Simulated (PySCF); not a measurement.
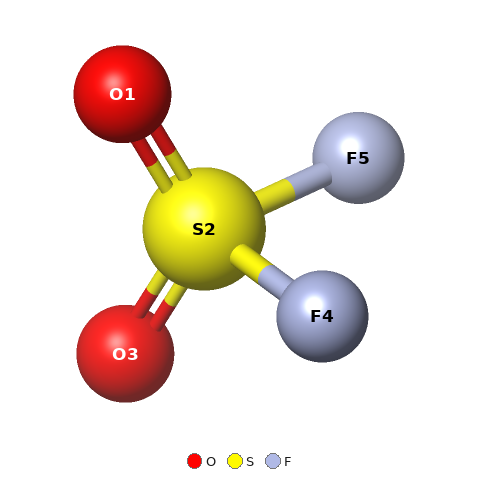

The computed structure is the end point of a GFN2-xTB optimisation. No frequency run is at hand to confirm it as a minimum. Method: B3LYP/pcJ-1 indirect spin-spin coupling, non-relativistic, gas phase (PySCF 2.14.0). Isotopes: 19F, 17O, 33S.

Give the spin–spin coupling constants of these pairs, with the number of bonds between them: O1/S2, S2/F5, S2/F4, S2/O3, O1/F5, O1/F4, O3/F5, O3/F4, F4/F5.

```json
{"pair": "O1, S2", "bonds apart": "1", "J (Hz)": "82.4"}
{"pair": "S2, F5", "bonds apart": "1", "J (Hz)": "−329.9"}
{"pair": "S2, F4", "bonds apart": "1", "J (Hz)": "−329.9"}
{"pair": "S2, O3", "bonds apart": "1", "J (Hz)": "82.4"}
{"pair": "O1, F5", "bonds apart": "2", "J (Hz)": "50.3"}
{"pair": "O1, F4", "bonds apart": "2", "J (Hz)": "50.2"}
{"pair": "O3, F5", "bonds apart": "2", "J (Hz)": "50.2"}
{"pair": "O3, F4", "bonds apart": "2", "J (Hz)": "50.2"}
{"pair": "F4, F5", "bonds apart": "2", "J (Hz)": "−317.1"}
```

Density functionals are unreliable for couplings to fluorine, so those rows may be far off.

Run time: the B3LYP/pcJ-1 indirect spin-spin coupling run behind this (5 atoms in its input) needed 11 s on one thread (processor not recorded).
